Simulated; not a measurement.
## Run report: CH5O2SbSi, molecular dynamics (part 1 of 5)

System: CH5O2SbSi.
Method: RKS PBE0/def2-SVP.

It belongs to a series of runs on one base structure; here: dynamics from the highest image of the converged band. Figures and captions count atoms from 1; the log counts them from 0 in places.

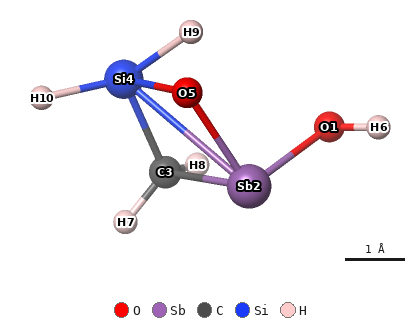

The starting structure (ball-and-stick view, seen at a tilt; atoms are numbered from 1 in the order of the input). Sticks mark near contacts.

**Input**
```yaml
crystal:
  periodic: [false, false, false]
  atoms:
    - { symbol: O, position_ang: [-2.225198, 0.30165, -0.031922] }
    - { symbol: Sb, position_ang: [-0.744635, 0.290544, 1.291914] }
    - { symbol: C, position_ang: [0.676143, 1.008512, -0.18904] }
    - { symbol: Si, position_ang: [1.185647, -0.770194, -0.677869] }
    - { symbol: O, position_ang: [0.11397, -1.487174, 0.719497] }
    - { symbol: H, position_ang: [-3.066298, 0.084152, 0.388516] }
    - { symbol: H, position_ang: [1.459983, 1.642045, 0.253449] }
    - { symbol: H, position_ang: [0.127506, 1.580627, -0.9548] }
    - { symbol: H, position_ang: [-0.066958, -1.765787, -0.542075] }
    - { symbol: H, position_ang: [2.622941, -0.935475, -0.254672] }
basis:
  gaussian: { orbitals: def2-SVP }
hamiltonian:
  xc: pbe0
md:
  timestep: 0.5
  n_steps: 157
  ensemble: nve
  temperature: 100.0
  initial_velocities: maxwell_boltzmann
  seed: 11334
```

Run as:
```bash
dft run input.yaml --threads 2 --pin off --max-ram 3072MiB --backend cpu --events-out ev --progress --plain --runs-dir out
```

**Output**
```
Engine: dft, x86_64-unknown-linux-gnu
Functional definition: PBE0
  parameter a = 0.25
  parameter kappa = 0.804
  parameter beta = 0.06672455060314922
  exchange = (1 - a)*pbe_x(kappa = kappa, mu = beta*pi^2/3) + a*exact_x
  correlation = pbe_c(beta = beta)
1257 factors; integrals over basis functions are off by at most 3.5e-4 eV
mean field evaluation 1: about -19597.4738 eV, gradient 7.8e1 eV
mean field evaluation 2: about -19553.9545 eV, gradient 1.6e2 eV
mean field evaluation 4: about -19609.6952 eV, gradient 1.7e1 eV
mean field evaluation 8: about -19610.4459 eV, gradient 2.7e-1 eV
mean field evaluation 16: about -19610.4461 eV, gradient 2.8e-5 eV
mean field -19610.44613274 eV, -720.6706029405 hartree, gradient 1.0e-5 eV, S^2 0.000000; 0 other end points of the search recorded, 0 dependent functions left out
the calculation of the forces begins
reference -19610.44615966 eV, -720.6706039299 hartree; 32, 32 occupied and 79, 79 virtual orbitals, 1257 factors
md step     0: t =     0.00 fs  T =   100.0 K  F+E_penalty+E_count = -19610.44613274 eV  E_kin = 0.103408 eV  conserved = -19610.34272474 eV  (30 SCF iters)
these checks for a lower state are left out or cut short: starts, cluster_reference, orbital_swaps, neighbouring_geometries, increment
1257 factors; integrals over basis functions are off by at most 3.7e-4 eV
mean field -19610.44183900 eV, -720.6704451482 hartree, gradient 1.6e-5 eV, S^2 0.000000; 0 other end points of the search recorded, 0 dependent functions left out
the calculation of the forces begins
reference -19610.44186594 eV, -720.6704461383 hartree; 32, 32 occupied and 79, 79 virtual orbitals, 1257 factors
md step     1: t =     0.50 fs  T =    95.9 K  F+E_penalty+E_count = -19610.44183900 eV  E_kin = 0.099219 eV  conserved = -19610.34262008 eV  (35 SCF iters)
[... from here on the SCF iterations and repeated set-up lines of each step are left out, up to the last step ...]
md step     2: t =     1.00 fs  T =    85.4 K  F+E_penalty+E_count = -19610.43071499 eV  E_kin = 0.088353 eV  conserved = -19610.34236216 eV  (35 SCF iters)
md step     3: t =     1.50 fs  T =    72.3 K  F+E_penalty+E_count = -19610.41678428 eV  E_kin = 0.074731 eV  conserved = -19610.34205374 eV  (35 SCF iters)
md step     4: t =     2.00 fs  T =    61.0 K  F+E_penalty+E_count = -19610.40487111 eV  E_kin = 0.063061 eV  conserved = -19610.34181008 eV  (28 SCF iters)
md step     5: t =     2.50 fs  T =    55.2 K  F+E_penalty+E_count = -19610.39878586 eV  E_kin = 0.057067 eV  conserved = -19610.34171915 eV  (28 SCF iters)
md step     6: t =     3.00 fs  T =    56.2 K  F+E_penalty+E_count = -19610.39994667 eV  E_kin = 0.058138 eV  conserved = -19610.34180898 eV  (28 SCF iters)
md step     7: t =     3.50 fs  T =    62.8 K  F+E_penalty+E_count = -19610.40697037 eV  E_kin = 0.064941 eV  conserved = -19610.34202896 eV  (35 SCF iters)
md step     8: t =     4.00 fs  T =    71.8 K  F+E_penalty+E_count = -19610.41646466 eV  E_kin = 0.074195 eV  conserved = -19610.34226924 eV  (36 SCF iters)
md step     9: t =     4.50 fs  T =    79.6 K  F+E_penalty+E_count = -19610.42473954 eV  E_kin = 0.082334 eV  conserved = -19610.34240567 eV  (36 SCF iters)
md step    10: t =     5.00 fs  T =    84.5 K  F+E_penalty+E_count = -19610.42972044 eV  E_kin = 0.087361 eV  conserved = -19610.34235951 eV  (36 SCF iters)
md step    11: t =     5.50 fs  T =    87.0 K  F+E_penalty+E_count = -19610.43214335 eV  E_kin = 0.090000 eV  conserved = -19610.34214372 eV  (35 SCF iters)
md step    12: t =     6.00 fs  T =    90.4 K  F+E_penalty+E_count = -19610.43533494 eV  E_kin = 0.093470 eV  conserved = -19610.34186479 eV  (34 SCF iters)
md step    13: t =     6.50 fs  T =    98.6 K  F+E_penalty+E_count = -19610.44359000 eV  E_kin = 0.101931 eV  conserved = -19610.34165888 eV  (34 SCF iters)
md step    14: t =     7.00 fs  T =   114.6 K  F+E_penalty+E_count = -19610.46011326 eV  E_kin = 0.118513 eV  conserved = -19610.34160057 eV  (34 SCF iters)
md step    15: t =     7.50 fs  T =   139.5 K  F+E_penalty+E_count = -19610.48589632 eV  E_kin = 0.144240 eV  conserved = -19610.34165662 eV  (34 SCF iters)
md step    16: t =     8.00 fs  T =   172.6 K  F+E_penalty+E_count = -19610.52019444 eV  E_kin = 0.178463 eV  conserved = -19610.34173145 eV  (34 SCF iters)
md step    17: t =     8.50 fs  T =   212.9 K  F+E_penalty+E_count = -19610.56195754 eV  E_kin = 0.220201 eV  conserved = -19610.34175644 eV  (29 SCF iters)
md step    18: t =     9.00 fs  T =   260.3 K  F+E_penalty+E_count = -19610.61091801 eV  E_kin = 0.269171 eV  conserved = -19610.34174657 eV  (34 SCF iters)
md step    19: t =     9.50 fs  T =   315.0 K  F+E_penalty+E_count = -19610.66747970 eV  E_kin = 0.325686 eV  conserved = -19610.34179335 eV  (34 SCF iters)
md step    20: t =    10.00 fs  T =   376.6 K  F+E_penalty+E_count = -19610.73145408 eV  E_kin = 0.389436 eV  conserved = -19610.34201839 eV  (34 SCF iters)
md step    21: t =    10.50 fs  T =   442.8 K  F+E_penalty+E_count = -19610.80035868 eV  E_kin = 0.457865 eV  conserved = -19610.34249367 eV  (35 SCF iters)
md step    22: t =    11.00 fs  T =   508.1 K  F+E_penalty+E_count = -19610.86849352 eV  E_kin = 0.525370 eV  conserved = -19610.34312374 eV  (35 SCF iters)
md step    23: t =    11.50 fs  T =   565.6 K  F+E_penalty+E_count = -19610.92845839 eV  E_kin = 0.584913 eV  conserved = -19610.34354583 eV  (35 SCF iters)
md step    24: t =    12.00 fs  T =   612.2 K  F+E_penalty+E_count = -19610.97629625 eV  E_kin = 0.633045 eV  conserved = -19610.34325110 eV  (35 SCF iters)
md step    25: t =    12.50 fs  T =   653.7 K  F+E_penalty+E_count = -19611.01809947 eV  E_kin = 0.675953 eV  conserved = -19610.34214686 eV  (35 SCF iters)
md step    26: t =    13.00 fs  T =   705.1 K  F+E_penalty+E_count = -19611.07027119 eV  E_kin = 0.729146 eV  conserved = -19610.34112470 eV  (34 SCF iters)
md step    27: t =    13.50 fs  T =   778.8 K  F+E_penalty+E_count = -19611.14676260 eV  E_kin = 0.805304 eV  conserved = -19610.34145845 eV  (35 SCF iters)
md step    28: t =    14.00 fs  T =   869.5 K  F+E_penalty+E_count = -19611.24238033 eV  E_kin = 0.899160 eV  conserved = -19610.34322029 eV  (34 SCF iters)
md step    29: t =    14.50 fs  T =   954.9 K  F+E_penalty+E_count = -19611.33249525 eV  E_kin = 0.987410 eV  conserved = -19610.34508511 eV  (34 SCF iters)
md step    30: t =    15.00 fs  T =  1010.8 K  F+E_penalty+E_count = -19611.39118812 eV  E_kin = 1.045293 eV  conserved = -19610.34589465 eV  (34 SCF iters)
md step    31: t =    15.50 fs  T =  1027.0 K  F+E_penalty+E_count = -19611.40752530 eV  E_kin = 1.061951 eV  conserved = -19610.34557479 eV  (34 SCF iters)
md step    32: t =    16.00 fs  T =  1008.2 K  F+E_penalty+E_count = -19611.38720115 eV  E_kin = 1.042544 eV  conserved = -19610.34465750 eV  (35 SCF iters)
md step    33: t =    16.50 fs  T =   968.5 K  F+E_penalty+E_count = -19611.34515634 eV  E_kin = 1.001532 eV  conserved = -19610.34362422 eV  (34 SCF iters)
md step    34: t =    17.00 fs  T =   924.1 K  F+E_penalty+E_count = -19611.29832935 eV  E_kin = 0.955610 eV  conserved = -19610.34271947 eV  (29 SCF iters)
md step    35: t =    17.50 fs  T =   889.3 K  F+E_penalty+E_count = -19611.26165406 eV  E_kin = 0.919608 eV  conserved = -19610.34204587 eV  (34 SCF iters)
md step    36: t =    18.00 fs  T =   874.7 K  F+E_penalty+E_count = -19611.24620845 eV  E_kin = 0.904536 eV  conserved = -19610.34167253 eV  (33 SCF iters)
md step    37: t =    18.50 fs  T =   886.1 K  F+E_penalty+E_count = -19611.25796400 eV  E_kin = 0.916285 eV  conserved = -19610.34167925 eV  (33 SCF iters)
md step    38: t =    19.00 fs  T =   922.9 K  F+E_penalty+E_count = -19611.29647721 eV  E_kin = 0.954331 eV  conserved = -19610.34214663 eV  (33 SCF iters)
md step    39: t =    19.50 fs  T =   977.3 K  F+E_penalty+E_count = -19611.35369219 eV  E_kin = 1.010588 eV  conserved = -19610.34310457 eV  (33 SCF iters)
md step    40: t =    20.00 fs  T =  1034.0 K  F+E_penalty+E_count = -19611.41370133 eV  E_kin = 1.069276 eV  conserved = -19610.34442507 eV  (33 SCF iters)
md step    41: t =    20.50 fs  T =  1072.9 K  F+E_penalty+E_count = -19611.45510831 eV  E_kin = 1.109436 eV  conserved = -19610.34567195 eV  (33 SCF iters)
md step    42: t =    21.00 fs  T =  1075.4 K  F+E_penalty+E_count = -19611.45808982 eV  E_kin = 1.112040 eV  conserved = -19610.34604957 eV  (33 SCF iters)
md step    43: t =    21.50 fs  T =  1036.2 K  F+E_penalty+E_count = -19611.41635528 eV  E_kin = 1.071541 eV  conserved = -19610.34481466 eV  (33 SCF iters)
md step    44: t =    22.00 fs  T =   971.9 K  F+E_penalty+E_count = -19611.34733639 eV  E_kin = 1.005040 eV  conserved = -19610.34229610 eV  (33 SCF iters)
md step    45: t =    22.50 fs  T =   915.0 K  F+E_penalty+E_count = -19611.28649537 eV  E_kin = 0.946139 eV  conserved = -19610.34035683 eV  (33 SCF iters)
md step    46: t =    23.00 fs  T =   890.1 K  F+E_penalty+E_count = -19611.26108695 eV  E_kin = 0.920410 eV  conserved = -19610.34067711 eV  (33 SCF iters)
md step    47: t =    23.50 fs  T =   894.1 K  F+E_penalty+E_count = -19611.26719637 eV  E_kin = 0.924524 eV  conserved = -19610.34267247 eV  (33 SCF iters)
md step    48: t =    24.00 fs  T =   901.9 K  F+E_penalty+E_count = -19611.27707523 eV  E_kin = 0.932652 eV  conserved = -19610.34442299 eV  (33 SCF iters)
md step    49: t =    24.50 fs  T =   890.1 K  F+E_penalty+E_count = -19611.26536383 eV  E_kin = 0.920462 eV  conserved = -19610.34490189 eV  (33 SCF iters)
md step    50: t =    25.00 fs  T =   851.3 K  F+E_penalty+E_count = -19611.22461414 eV  E_kin = 0.880278 eV  conserved = -19610.34433616 eV  (33 SCF iters)
md step    51: t =    25.50 fs  T =   792.9 K  F+E_penalty+E_count = -19611.16322508 eV  E_kin = 0.819891 eV  conserved = -19610.34333458 eV  (34 SCF iters)
md step    52: t =    26.00 fs  T =   729.6 K  F+E_penalty+E_count = -19611.09681318 eV  E_kin = 0.754477 eV  conserved = -19610.34233634 eV  (30 SCF iters)
md step    53: t =    26.50 fs  T =   676.7 K  F+E_penalty+E_count = -19611.04130155 eV  E_kin = 0.699730 eV  conserved = -19610.34157108 eV  (34 SCF iters)
md step    54: t =    27.00 fs  T =   645.8 K  F+E_penalty+E_count = -19611.00897481 eV  E_kin = 0.667807 eV  conserved = -19610.34116810 eV  (34 SCF iters)
md step    55: t =    27.50 fs  T =   643.0 K  F+E_penalty+E_count = -19611.00618227 eV  E_kin = 0.664958 eV  conserved = -19610.34122455 eV  (34 SCF iters)
md step    56: t =    28.00 fs  T =   667.2 K  F+E_penalty+E_count = -19611.03172786 eV  E_kin = 0.689923 eV  conserved = -19610.34180459 eV  (34 SCF iters)
md step    57: t =    28.50 fs  T =   709.0 K  F+E_penalty+E_count = -19611.07599190 eV  E_kin = 0.733120 eV  conserved = -19610.34287169 eV  (34 SCF iters)
md step    58: t =    29.00 fs  T =   752.1 K  F+E_penalty+E_count = -19611.12186876 eV  E_kin = 0.777721 eV  conserved = -19610.34414769 eV  (34 SCF iters)
md step    59: t =    29.50 fs  T =   778.0 K  F+E_penalty+E_count = -19611.14952287 eV  E_kin = 0.804535 eV  conserved = -19610.34498774 eV  (34 SCF iters)
md step    60: t =    30.00 fs  T =   775.4 K  F+E_penalty+E_count = -19611.14639919 eV  E_kin = 0.801844 eV  conserved = -19610.34455509 eV  (34 SCF iters)
md step    61: t =    30.50 fs  T =   750.9 K  F+E_penalty+E_count = -19611.11911764 eV  E_kin = 0.776473 eV  conserved = -19610.34264451 eV  (33 SCF iters)
md step    62: t =    31.00 fs  T =   729.7 K  F+E_penalty+E_count = -19611.09520432 eV  E_kin = 0.754613 eV  conserved = -19610.34059083 eV  (32 SCF iters)
md step    63: t =    31.50 fs  T =   737.9 K  F+E_penalty+E_count = -19611.10349358 eV  E_kin = 0.763082 eV  conserved = -19610.34041174 eV  (32 SCF iters)
md step    64: t =    32.00 fs  T =   777.7 K  F+E_penalty+E_count = -19611.14653654 eV  E_kin = 0.804178 eV  conserved = -19610.34235830 eV  (33 SCF iters)
md step    65: t =    32.50 fs  T =   824.5 K  F+E_penalty+E_count = -19611.19722272 eV  E_kin = 0.852624 eV  conserved = -19610.34459902 eV  (32 SCF iters)
md step    66: t =    33.00 fs  T =   849.2 K  F+E_penalty+E_count = -19611.22364403 eV  E_kin = 0.878101 eV  conserved = -19610.34554316 eV  (33 SCF iters)
md step    67: t =    33.50 fs  T =   838.3 K  F+E_penalty+E_count = -19611.21199151 eV  E_kin = 0.866909 eV  conserved = -19610.34508252 eV  (33 SCF iters)
md step    68: t =    34.00 fs  T =   798.2 K  F+E_penalty+E_count = -19611.16932542 eV  E_kin = 0.825411 eV  conserved = -19610.34391457 eV  (33 SCF iters)
md step    69: t =    34.50 fs  T =   745.8 K  F+E_penalty+E_count = -19611.11395454 eV  E_kin = 0.771259 eV  conserved = -19610.34269526 eV  (32 SCF iters)
md step    70: t =    35.00 fs  T =   699.8 K  F+E_penalty+E_count = -19611.06544725 eV  E_kin = 0.723664 eV  conserved = -19610.34178296 eV  (32 SCF iters)
md step    71: t =    35.50 fs  T =   674.4 K  F+E_penalty+E_count = -19611.03873601 eV  E_kin = 0.697428 eV  conserved = -19610.34130751 eV  (30 SCF iters)
md step    72: t =    36.00 fs  T =   677.3 K  F+E_penalty+E_count = -19611.04171329 eV  E_kin = 0.700420 eV  conserved = -19610.34129305 eV  (32 SCF iters)
md step    73: t =    36.50 fs  T =   708.7 K  F+E_penalty+E_count = -19611.07461425 eV  E_kin = 0.732878 eV  conserved = -19610.34173589 eV  (34 SCF iters)
md step    74: t =    37.00 fs  T =   761.5 K  F+E_penalty+E_count = -19611.13003408 eV  E_kin = 0.787419 eV  conserved = -19610.34261513 eV  (34 SCF iters)
md step    75: t =    37.50 fs  T =   821.6 K  F+E_penalty+E_count = -19611.19344187 eV  E_kin = 0.849619 eV  conserved = -19610.34382253 eV  (34 SCF iters)
md step    76: t =    38.00 fs  T =   870.6 K  F+E_penalty+E_count = -19611.24524338 eV  E_kin = 0.900219 eV  conserved = -19610.34502397 eV  (34 SCF iters)
md step    77: t =    38.50 fs  T =   890.4 K  F+E_penalty+E_count = -19611.26633029 eV  E_kin = 0.920766 eV  conserved = -19610.34556470 eV  (34 SCF iters)
md step    78: t =    39.00 fs  T =   873.6 K  F+E_penalty+E_count = -19611.24808249 eV  E_kin = 0.903367 eV  conserved = -19610.34471525 eV  (33 SCF iters)
md step    79: t =    39.50 fs  T =   831.7 K  F+E_penalty+E_count = -19611.20255164 eV  E_kin = 0.860038 eV  conserved = -19610.34251375 eV  (33 SCF iters)
md step    80: t =    40.00 fs  T =   793.4 K  F+E_penalty+E_count = -19611.16085771 eV  E_kin = 0.820394 eV  conserved = -19610.34046396 eV  (33 SCF iters)
md step    81: t =    40.50 fs  T =   784.4 K  F+E_penalty+E_count = -19611.15158870 eV  E_kin = 0.811161 eV  conserved = -19610.34042792 eV  (33 SCF iters)
md step    82: t =    41.00 fs  T =   805.6 K  F+E_penalty+E_count = -19611.17540596 eV  E_kin = 0.833014 eV  conserved = -19610.34239156 eV  (33 SCF iters)
md step    83: t =    41.50 fs  T =   832.1 K  F+E_penalty+E_count = -19611.20503088 eV  E_kin = 0.860500 eV  conserved = -19610.34453127 eV  (32 SCF iters)
md step    84: t =    42.00 fs  T =   836.1 K  F+E_penalty+E_count = -19611.20996347 eV  E_kin = 0.864550 eV  conserved = -19610.34541342 eV  (32 SCF iters)
md step    85: t =    42.50 fs  T =   804.9 K  F+E_penalty+E_count = -19611.17725637 eV  E_kin = 0.832287 eV  conserved = -19610.34496909 eV  (32 SCF iters)
md step    86: t =    43.00 fs  T =   744.5 K  F+E_penalty+E_count = -19611.11368310 eV  E_kin = 0.769855 eV  conserved = -19610.34382853 eV  (33 SCF iters)
md step    87: t =    43.50 fs  T =   671.6 K  F+E_penalty+E_count = -19611.03705539 eV  E_kin = 0.694467 eV  conserved = -19610.34258844 eV  (34 SCF iters)
md step    88: t =    44.00 fs  T =   604.9 K  F+E_penalty+E_count = -19610.96713379 eV  E_kin = 0.625529 eV  conserved = -19610.34160495 eV  (34 SCF iters)
md step    89: t =    44.50 fs  T =   559.7 K  F+E_penalty+E_count = -19610.91978592 eV  E_kin = 0.578728 eV  conserved = -19610.34105763 eV  (34 SCF iters)
md step    90: t =    45.00 fs  T =   544.3 K  F+E_penalty+E_count = -19610.90386794 eV  E_kin = 0.562835 eV  conserved = -19610.34103293 eV  (30 SCF iters)
md step    91: t =    45.50 fs  T =   559.1 K  F+E_penalty+E_count = -19610.91971655 eV  E_kin = 0.578162 eV  conserved = -19610.34155457 eV  (34 SCF iters)
md step    92: t =    46.00 fs  T =   595.9 K  F+E_penalty+E_count = -19610.95880668 eV  E_kin = 0.616238 eV  conserved = -19610.34256874 eV  (34 SCF iters)
md step    93: t =    46.50 fs  T =   639.1 K  F+E_penalty+E_count = -19611.00480419 eV  E_kin = 0.660911 eV  conserved = -19610.34389330 eV  (34 SCF iters)
md step    94: t =    47.00 fs  T =   668.8 K  F+E_penalty+E_count = -19611.03676227 eV  E_kin = 0.691619 eV  conserved = -19610.34514305 eV  (34 SCF iters)
md step    95: t =    47.50 fs  T =   667.0 K  F+E_penalty+E_count = -19611.03547212 eV  E_kin = 0.689774 eV  conserved = -19610.34569851 eV  (34 SCF iters)
md step    96: t =    48.00 fs  T =   626.7 K  F+E_penalty+E_count = -19610.99302610 eV  E_kin = 0.648093 eV  conserved = -19610.34493347 eV  (34 SCF iters)
md step    97: t =    48.50 fs  T =   559.7 K  F+E_penalty+E_count = -19610.92163300 eV  E_kin = 0.578748 eV  conserved = -19610.34288514 eV  (34 SCF iters)
md step    98: t =    49.00 fs  T =   494.3 K  F+E_penalty+E_count = -19610.85196973 eV  E_kin = 0.511148 eV  conserved = -19610.34082159 eV  (34 SCF iters)
md step    99: t =    49.50 fs  T =   458.3 K  F+E_penalty+E_count = -19610.81428298 eV  E_kin = 0.473873 eV  conserved = -19610.34041035 eV  (34 SCF iters)
md step   100: t =    50.00 fs  T =   457.4 K  F+E_penalty+E_count = -19610.81485088 eV  E_kin = 0.472992 eV  conserved = -19610.34185904 eV  (34 SCF iters)
md step   101: t =    50.50 fs  T =   473.0 K  F+E_penalty+E_count = -19610.83279860 eV  E_kin = 0.489086 eV  conserved = -19610.34371243 eV  (34 SCF iters)
md step   102: t =    51.00 fs  T =   479.2 K  F+E_penalty+E_count = -19610.84015994 eV  E_kin = 0.495548 eV  conserved = -19610.34461163 eV  (33 SCF iters)
md step   103: t =    51.50 fs  T =   461.8 K  F+E_penalty+E_count = -19610.82191898 eV  E_kin = 0.477567 eV  conserved = -19610.34435182 eV  (33 SCF iters)
md step   104: t =    52.00 fs  T =   422.5 K  F+E_penalty+E_count = -19610.78034713 eV  E_kin = 0.436894 eV  conserved = -19610.34345348 eV  (34 SCF iters)
```

Timing: the PBE0/def2-SVP dynamics run behind this (10 atoms in its input) needed 7.3 min (wall time) on 2 threads of Intel Xeon Platinum 8488C (Sapphire Rapids), with a peak memory of 0.29 GiB. The host was shared, and the program was a development build.
